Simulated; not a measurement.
SiH₄O₂BrF: several calculations on one system

## 1. Relaxation

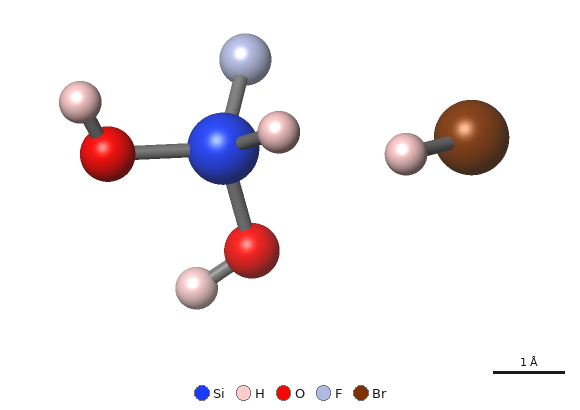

SiH$_{4}$O$_{2}$BrF, before the relaxation. A ball-and-stick model, seen at a tilt.

The run was meant to prepare an end point of a later path (reaction) calculation, from a guessed geometry; whether the relaxed structure still is that end point isn't judged here.

Method: RKS PBE/def2-SVP.

The input:
```yaml
crystal:
  periodic: [false, false, false]
  atoms:
    - { symbol: Si, position_ang: [-0.002054, -0.229097, 0.068108] }
    - { symbol: H, position_ang: [-0.083204, -0.053399, 1.529173] }
    - { symbol: O, position_ang: [1.568482, -0.2759, -0.443189] }
    - { symbol: H, position_ang: [1.743205, -1.009983, -1.059312] }
    - { symbol: F, position_ang: [-0.807562, 1.024139, -0.586081] }
    - { symbol: O, position_ang: [-0.696879, -1.665612, -0.405507] }
    - { symbol: H, position_ang: [-1.600516, -1.84991, -0.092344] }
    - { symbol: Br, position_ang: [1.42989, 2.686348, 1.423686] }
    - { symbol: H, position_ang: [1.034039, 1.356614, 2.006565] }
basis:
  gaussian: { orbitals: def2-SVP }
hamiltonian:
  xc: pbe
relax:
  f_tol: 0.03
  max_steps: 50
output:
  orbitals: {}
```

Run as
```bash
dft run input.yaml --threads 4 --pin off --max-ram 5120MiB --backend cpu --events-out ev --progress --plain --runs-dir out
```

**Predict the outcome.**

The atom that moves furthest after the best rigid fit is Br8 (1.49 Å). Largest moves by element: Br 1.49 Å, H 1.20 Å, F 1.12 Å, O 0.87 Å, Si 0.51 Å. Among the contacts that change: Si1–Br8 3.520 → 4.510 Å, Br8–H9 1.505 → 1.459 Å, Si1–O3 1.652 → 1.671 Å, Si1–H2 1.474 → 1.483 Å. Bond angles that change, for instance: H2–Si1–O6 111.2° → 116.4°, H2–Si1–O3 111.3° → 106.4°, Si1–O3–H4 112.8° → 116.3°. Among other motions, groups turn about Si1–O6 by about 30°, Si1–O3 by about 25°. The energy falls by 0.416 eV in 26 geometry steps. Largest force component: 1.2 eV/Å at the start, 0.019 eV/Å at the end.

History of the run:

```json
{"step": "0", "E − E(0), eV": "0.0000", "largest force component, eV/Å": "1.2172"}
{"step": "1", "E − E(0), eV": "-0.1085", "largest force component, eV/Å": "0.3186"}
{"step": "2", "E − E(0), eV": "-0.1323", "largest force component, eV/Å": "0.1119"}
{"step": "3", "E − E(0), eV": "-0.1506", "largest force component, eV/Å": "0.1610"}
{"step": "4", "E − E(0), eV": "-0.1781", "largest force component, eV/Å": "0.3451"}
{"step": "5", "E − E(0), eV": "-0.1817", "largest force component, eV/Å": "0.8631"}
{"step": "6", "E − E(0), eV": "-0.2204", "largest force component, eV/Å": "0.7016"}
{"step": "7", "E − E(0), eV": "-0.2706", "largest force component, eV/Å": "0.3262"}
{"step": "8", "E − E(0), eV": "-0.3146", "largest force component, eV/Å": "0.4643"}
{"step": "9", "E − E(0), eV": "-0.3604", "largest force component, eV/Å": "0.4134"}
{"step": "10", "E − E(0), eV": "-0.3868", "largest force component, eV/Å": "0.4859"}
{"step": "11", "E − E(0), eV": "-0.3920", "largest force component, eV/Å": "0.1436"}
{"step": "12", "E − E(0), eV": "-0.4042", "largest force component, eV/Å": "0.1712"}
{"step": "13", "E − E(0), eV": "-0.4070", "largest force component, eV/Å": "0.0924"}
{"step": "14", "E − E(0), eV": "-0.4100", "largest force component, eV/Å": "0.0841"}
{"step": "15", "E − E(0), eV": "-0.4113", "largest force component, eV/Å": "0.1017"}
{"step": "16", "E − E(0), eV": "-0.4120", "largest force component, eV/Å": "0.0686"}
{"step": "17", "E − E(0), eV": "-0.4130", "largest force component, eV/Å": "0.0376"}
{"step": "18", "E − E(0), eV": "-0.4136", "largest force component, eV/Å": "0.0828"}
{"step": "19", "E − E(0), eV": "-0.4141", "largest force component, eV/Å": "0.0520"}
{"step": "20", "E − E(0), eV": "-0.4146", "largest force component, eV/Å": "0.0533"}
{"step": "21", "E − E(0), eV": "-0.4150", "largest force component, eV/Å": "0.0886"}
{"step": "22", "E − E(0), eV": "-0.4153", "largest force component, eV/Å": "0.0672"}
{"step": "23", "E − E(0), eV": "-0.4153", "largest force component, eV/Å": "0.0758"}
{"step": "24", "E − E(0), eV": "-0.4158", "largest force component, eV/Å": "0.0401"}
{"step": "25", "E − E(0), eV": "-0.4159", "largest force component, eV/Å": "0.0607"}
{"step": "26", "E − E(0), eV": "-0.4162", "largest force component, eV/Å": "0.0186"}
```

Final geometry:

```xyz
9

Si   -0.5119   -0.2210    0.0373
H    -1.1025    0.3828    1.2567
O     1.0698    0.3121   -0.0329
H     1.6742   -0.1997   -0.6021
F    -1.3631    0.3087   -1.2513
O    -0.4611   -1.8793   -0.0146
H    -1.2585   -2.3359   -0.3353
Br    2.6151    2.2150    2.1883
H     1.9233    1.4005    1.1949
```

The end point in the same view:

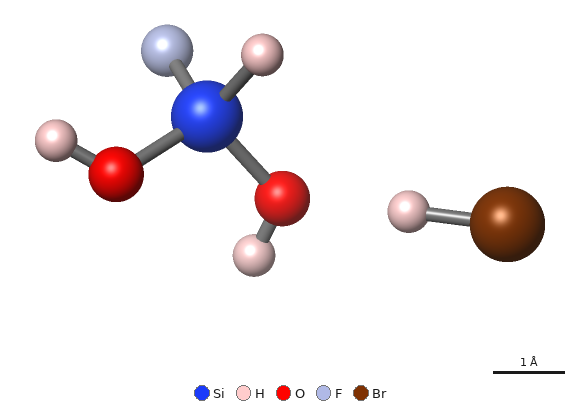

## 2. Relaxation

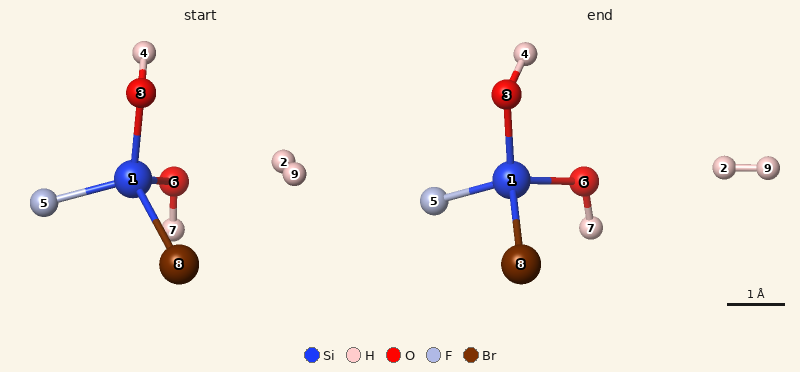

The structure of SiH₄O₂BrF before (left) and after (right) a relaxation, at one scale.

The picture is a ball-and-stick view, seen from a free direction.

The run was meant to prepare an end point of a later path (reaction) calculation, from a guessed geometry; whether the relaxed structure still is that end point isn't judged here.

All numbers below come from an electronic-structure code, RKS PBE/def2-SVP. Set-up: no spin polarisation; force threshold 0.03 eV/Å; at most 50 steps.

**Describe what moved and what it gained.**

H9 moves most after the best rigid fit: 1.66 Å. Largest moves by element: H 1.66 Å, Br 1.05 Å, O 0.64 Å, F 0.53 Å, Si 0.41 Å. Some distances before and after: Si1–Br8 2.281 → 2.210 Å, H2–H9 0.721 → 0.770 Å, Si1–O6 1.654 → 1.660 Å. Among the angles between lasting bonds that change: F5–Si1–Br8 104.1° → 106.3°. After 18 accepted moves (21 points after the start) the energy has fallen by 6.28 kcal/mol. The largest force component goes from 1.6 to 0.023 eV/Å. The line search rejected the trial steps at points 4, 9, 18 of the run, counted from 0. The forces were under the threshold at step 8 (counted from 0), but the run went on from there. The run took 27 s on 4 threads of Intel(R) Xeon(R) Platinum 8259CL CPU @ 2.50GHz (Skylake/Cascade Lake) (shared host), peak memory 0.19 GiB.

Limits of the set-up: the start holds two separate molecules, 2.4 Å apart at their closest, whose relative position is a soft coordinate and is computed without a dispersion correction.

## 3. Path

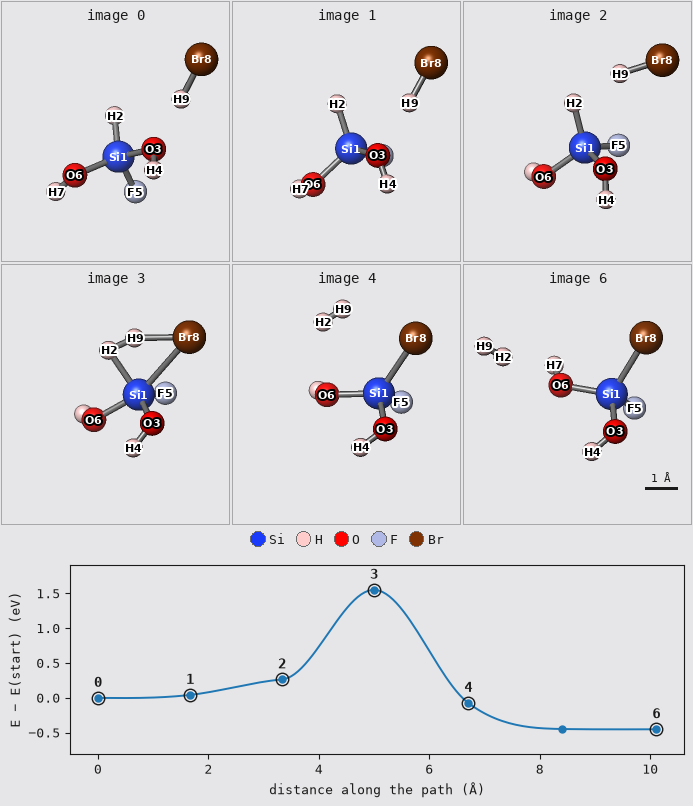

A search for the minimum-energy path of SiH$_{4}$O$_{2}$BrF by the nudged elastic band. Images are numbered from 0 (start) to 6 (end). A ball-and-stick model, seen from a free direction.

Level of theory: RKS PBE/def2-SVP. Settings: 5 movable images; climbing image; force threshold 0.05 eV/Å; iteration limit 60; starting path through a guess of the saddle point.

Describe the mechanism and the energy profile.

Answer. The energy climbs by 1.55 eV to image 3 and then falls by 2.00 eV, so the end point sits at −0.45 eV. Breaking: Br8–H9 (1.46 → 1.80 at the top → 5.19 Å), Si1–H2 (1.48 → 1.70 at the top → 3.82 Å). Forming: H2–H9 (3.19 → 0.97 at the top → 0.77 Å), Si1–Br8 (4.51 → 2.59 at the top → 2.21 Å). The band converged in 18 iterations. The largest component of the band force went from 11 to 0.045 eV/Å. The climbing image converged on the top of the path. Its vibrational analysis gives one imaginary mode (699i cm⁻¹), as a transition state must have.
